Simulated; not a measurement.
## GaNH3: geometry relaxation

The run: geometry relaxation of GaNH3, multiplicity 2. Method and program: PBE/def2-SVP, UKS.

The geometry comes from this level: PBE0-D4/def2-TZVP. Figures and captions count atoms from 1; the log counts them from 0 in places.

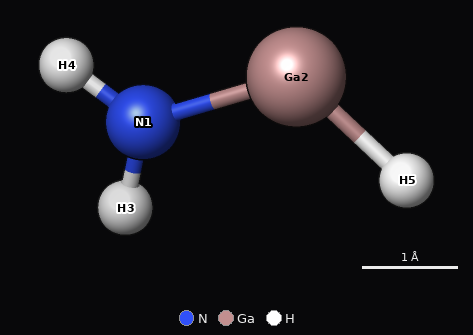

Figure 1. The structure as given in the input (ball-and-stick view, seen at a tilt; atoms are numbered from 1 in the order of the input). Sticks mark near contacts.

Input file:
```yaml
crystal:
  periodic: [false, false, false]
  atoms:
    - {symbol: N, position_ang: [-0.211900, -0.684000, 0.064700]}
    - {symbol: Ga, position_ang: [0.815500, 0.782900, 0.417000]}
    - {symbol: H, position_ang: [-0.946800, -0.701300, -0.625100]}
    - {symbol: H, position_ang: [-0.115200, -1.569300, 0.532000]}
    - {symbol: H, position_ang: [0.508200, 2.097900, -0.430100]}
basis:
  gaussian:
    orbitals: def2-SVP
relax:
  f_tol: 0.002
magnetization:
  spin_polarized: true
  initial_magnetization: 1
hamiltonian:
  xc: pbe
output: {orbitals: {seedname: orbitals}}
```

Machine: 1 thread of Arm Neoverse V1, 112 GiB of memory available, shared host.

Launched with:
```bash
dft run job.yaml --threads 1 --pin off --max-ram 3480MiB --events-out events.jsonl --progress --plain --runs-dir runs
```

The program's output:
```
The last accepted step is kept in runs//last_step.txt (removed where the run ends without a failure and the disk answers)
Functional definition: PBE
  name "PBE"
  parameter kappa = 0.804
  parameter beta = 0.06672455060314922
  exchange = pbe_x(kappa = kappa, mu = beta*pi^2/3)
  correlation = pbe_c(beta = beta)
701 factors; their error is unknown
mean field evaluation 1: about -53888.4627 eV, gradient 5.0e1 eV
mean field evaluation 2: about -53820.7998 eV, gradient 1.0e2 eV
mean field evaluation 4: about -53897.8720 eV, gradient 1.0e1 eV
mean field evaluation 8: about -53898.3087 eV, gradient 1.8e-1 eV
mean field evaluation 16: about -53898.2758 eV, gradient 2.0e-5 eV
mean field -53898.27579878 eV, -1980.7251020417 hartree, gradient 2.0e-5 eV, S^2 0.752736; 0 other end points of the search recorded, 0 dependent functions left out
the calculation of the forces begins
reference -53898.27583331 eV, -1980.7251033106 hartree; 21, 20 occupied and 40, 41 virtual orbitals, 701 factors
relax step   1: F+E_penalty+E_count = -53898.27579878 eV  Δ(F+E_penalty+E_count) = +0.000e0 eV  max|allowed force component| = 6.452e-1 eV/Å  Δτ_max = 0.0000 Å  (27 SCF iters, accepted)
these checks for a lower state are left out or cut short: starts, cluster_reference, orbital_swaps, neighbouring_geometries, increment
701 factors; their error is unknown
mean field -53898.29016789 eV, -1980.7256300967 hartree, gradient 1.2e-5 eV, S^2 0.752838; 0 other end points of the search recorded, 0 dependent functions left out
the calculation of the forces begins
reference -53898.29020242 eV, -1980.7256313658 hartree; 21, 20 occupied and 40, 41 virtual orbitals, 701 factors
relax step   2: F+E_penalty+E_count = -53898.29016789 eV  Δ(F+E_penalty+E_count) = -1.437e-2 eV  max|allowed force component| = 1.580e-1 eV/Å  Δτ_max = 0.0130 Å  (30 SCF iters, accepted)
these checks for a lower state are left out or cut short: starts, cluster_reference, orbital_swaps, neighbouring_geometries, increment
701 factors; their error is unknown
mean field -53898.29155733 eV, -1980.7256811578 hartree, gradient 1.1e-5 eV, S^2 0.752896; 0 other end points of the search recorded, 0 dependent functions left out
the calculation of the forces begins
reference -53898.29159186 eV, -1980.7256824265 hartree; 21, 20 occupied and 40, 41 virtual orbitals, 701 factors
relax step   3: F+E_penalty+E_count = -53898.29155733 eV  Δ(F+E_penalty+E_count) = -1.389e-3 eV  max|allowed force component| = 1.243e-2 eV/Å  Δτ_max = 0.0065 Å  (31 SCF iters, accepted)
these checks for a lower state are left out or cut short: starts, cluster_reference, orbital_swaps, neighbouring_geometries, increment
701 factors; their error is unknown
mean field evaluation 32: about -53898.3245 eV, gradient 1.1e-1 eV
mean field -53898.29158381 eV, -1980.7256821307 hartree, gradient 2.4e-5 eV, S^2 0.752902; 0 other end points of the search recorded, 0 dependent functions left out
the calculation of the forces begins
reference -53898.29161833 eV, -1980.7256833994 hartree; 21, 20 occupied and 40, 41 virtual orbitals, 701 factors
relax step   4: F+E_penalty+E_count = -53898.29158381 eV  Δ(F+E_penalty+E_count) = -2.648e-5 eV  max|allowed force component| = 7.086e-3 eV/Å  Δτ_max = 0.0024 Å  (23 SCF iters, accepted)
these checks for a lower state are left out or cut short: starts, cluster_reference, orbital_swaps, neighbouring_geometries, increment
701 factors; their error is unknown
mean field -53898.29158676 eV, -1980.7256822391 hartree, gradient 1.3e-5 eV, S^2 0.752901; 0 other end points of the search recorded, 0 dependent functions left out
the calculation of the forces begins
reference -53898.29162128 eV, -1980.7256835078 hartree; 21, 20 occupied and 40, 41 virtual orbitals, 701 factors
relax step   5: F+E_penalty+E_count = -53898.29158676 eV  Δ(F+E_penalty+E_count) = -2.948e-6 eV  max|allowed force component| = 6.909e-4 eV/Å  Δτ_max = 0.0009 Å  (22 SCF iters, accepted)
```

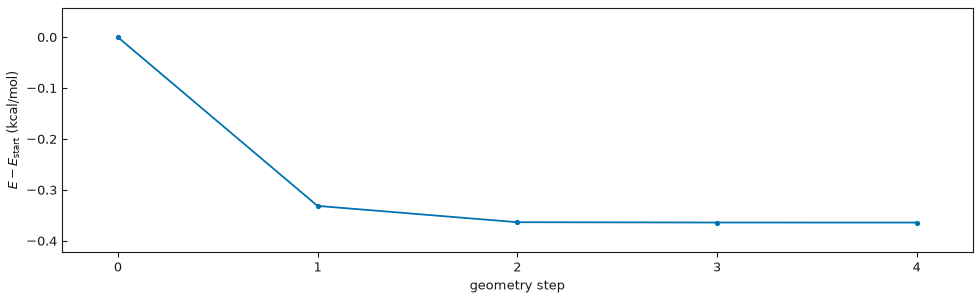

Figure 2. Progress of the relaxation, step by step (the first geometry is step 0 here and step 1 in the log).

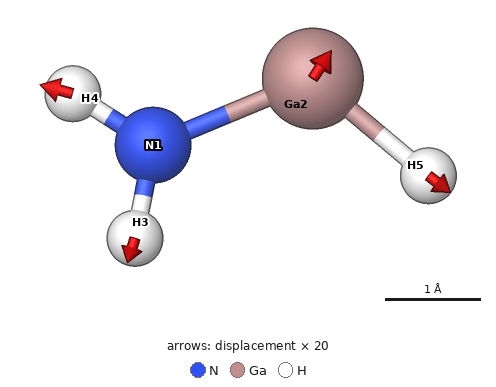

Figure 3. The starting structure with the displacements as red arrows, magnified 20 times (ball-and-stick view, seen at a tilt). The two geometries are laid on each other by the best rigid fit. The largest moves after the best rigid fit, 0.018 Å, are those of Ga2 and H4. Largest moves by element: H 0.018 Å, Ga 0.018 Å, N 0.002 Å. Distances before and after: Ga2–H5 1.594 → 1.612 Å, N1–H3 1.008 → 1.024 Å, N1–Ga2 1.825 → 1.840 Å. The energy falls by 0.36 kcal/mol in 4 geometry steps. Largest force component: 0.65 eV/Å at the start, 0.00069 eV/Å at the end. (Atoms are counted from 1 in the order of the input.)

```
701 factors; their error is unknown
mean field -53898.29158676 eV, -1980.7256822391 hartree, gradient 1.3e-5 eV, S^2 0.752901; 1 other end points of the search recorded, 0 dependent functions left out
the calculation of the forces begins
reference -53898.29162128 eV, -1980.7256835078 hartree; 21, 20 occupied and 40, 41 virtual orbitals, 701 factors
Total energy: -53898.29162128 eV, -1980.7256835078 hartree
Atom 0 at    -0.210301    -0.684514     0.066460 Å, force    -0.000272     0.000691    -0.000544 eV/Å
Atom 1 at     0.828906     0.789938     0.427498 Å, force     0.000027    -0.000157     0.000018 eV/Å
Atom 2 at    -0.957489    -0.702839    -0.634170 Å, force     0.000186    -0.000020     0.000142 eV/Å
Atom 3 at    -0.117425    -1.586978     0.536771 Å, force     0.000126    -0.000403     0.000344 eV/Å
Atom 4 at     0.506109     2.110593    -0.438059 Å, force    -0.000067    -0.000111     0.000039 eV/Å
Dipole moment:    -0.154479    -0.251692    -0.039827 e Å
```

Trajectory as extended XYZ (Å, eV, eV/Å), 5 frames, from step=1 to step=5:
```
5
Properties=species:S:1:pos:R:3:forces:R:3 step=1 energy=-53898.27580
N    -0.2119   -0.6840    0.0647    0.2843   0.4318   0.0868
Ga    0.8155    0.7829    0.4170    0.2333   0.0929   0.1825
H    -0.9468   -0.7013   -0.6251   -0.5357  -0.0277  -0.4960
H    -0.1152   -1.5693    0.5320    0.0659  -0.6452   0.3354
H     0.5082    2.0979   -0.4301   -0.0478   0.1482  -0.1087
5
Properties=species:S:1:pos:R:3:forces:R:3 step=2 energy=-53898.29017
N    -0.2113   -0.6841    0.0661    0.0480   0.0715   0.0151
Ga    0.8235    0.7860    0.4238    0.0985   0.0724   0.0627
H    -0.9546   -0.7004   -0.6328   -0.1313  -0.0263  -0.1134
H    -0.1145   -1.5813    0.5369   -0.0010  -0.1580   0.0661
H     0.5068    2.1060   -0.4355   -0.0142   0.0403  -0.0305
5
Properties=species:S:1:pos:R:3:forces:R:3 step=3 energy=-53898.29156
N    -0.2110   -0.6849    0.0662    0.0077   0.0107   0.0027
Ga    0.8283    0.7890    0.4270    0.0069   0.0102   0.0024
H    -0.9576   -0.7021   -0.6348   -0.0039  -0.0124   0.0017
H    -0.1162   -1.5864    0.5378   -0.0103  -0.0074  -0.0068
H     0.5063    2.1105   -0.4377   -0.0004  -0.0010  -0.0001
5
Properties=species:S:1:pos:R:3:forces:R:3 step=4 energy=-53898.29158
N    -0.2105   -0.6841    0.0671   -0.0024  -0.0071  -0.0003
Ga    0.8288    0.7901    0.4280    0.0015   0.0015  -0.0003
H    -0.9573   -0.7026   -0.6339   -0.0008   0.0024  -0.0021
H    -0.1173   -1.5874    0.5359    0.0018   0.0029   0.0019
H     0.5061    2.1102   -0.4386   -0.0001   0.0003   0.0008
5
Properties=species:S:1:pos:R:3:forces:R:3 step=5 energy=-53898.29159
N    -0.2103   -0.6845    0.0665   -0.0003   0.0007  -0.0005
Ga    0.8289    0.7899    0.4275    0.0000  -0.0002   0.0000
H    -0.9575   -0.7028   -0.6342    0.0002   0.0000   0.0001
H    -0.1174   -1.5870    0.5368    0.0001  -0.0004   0.0003
H     0.5061    2.1106   -0.4381   -0.0001  -0.0001   0.0000
```

Results in brief:

| quantity | value |
| --- | --- |
| outcome | converged |
| total energy | −1980.725684 hartree |
| basis functions | 61 |
| largest force | 0.001 eV/Å |
| ⟨S²⟩ | 0.753 |
| SCF solution under orbital rotations | stable |
| HOMO (either spin) | −4.54 eV |
| LUMO (either spin) | −3.20 eV |
| dipole moment | 1.43 D |
| wall time | 13 s |
| peak memory | 0.12 GiB |
